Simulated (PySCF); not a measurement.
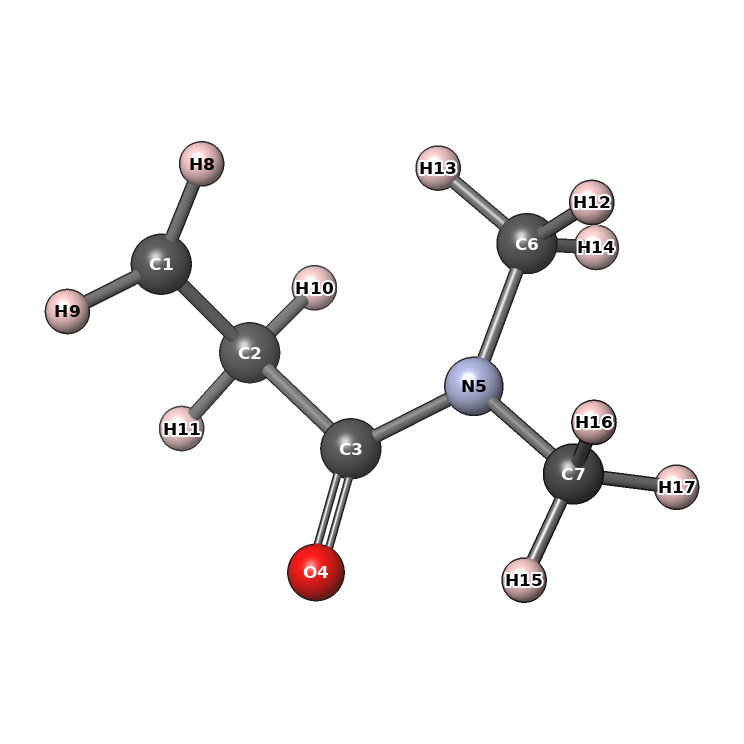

The species is neutral and a spin doublet. Computed geometry: GFN2-xTB optimisation. No frequency run is at hand to confirm it as a minimum. Computed with UKS B3LYP, pcH-1 on C H N O, non-relativistic (PySCF 2.14.0). Fermi-contact and spin-dipolar terms alone, no spin-orbit part.

Question. Which nucleus has the largest dipolar (anisotropic) hyperfine coupling?

Answer. 13C at C1: principal values −79.7, −78.8, 158.5 MHz.

List the isotropic and dipolar parts for the nuclei with the largest dipolar parts, one of each equivalent set.

```tsv
atom	isotope	a_iso (MHz)	dipolar part (MHz)
C1	13C	100.7	−79.7, −78.8, 158.5
H8	1H	−59.1	−38.2, −0.4, 38.7
H9	1H	−60.0	−38.2, −0.4, 38.6
C3	13C	90.9	−7.1, −6.6, 13.8
O4	17O	−1.4	−11.4, 3.8, 7.5
H11	1H	33.1	−5.0, −4.1, 9.1
H10	1H	45.2	−4.6, −4.3, 8.9
H13	1H	0.3	−3.2, −2.8, 6.0
```

Time and hardware: the PySCF run behind this (17 atoms in its input) needed 71 s of wall time on one thread of Arm Neoverse V1, with a peak memory of 0.97 GiB. The host was shared with other jobs, which can slow a run.
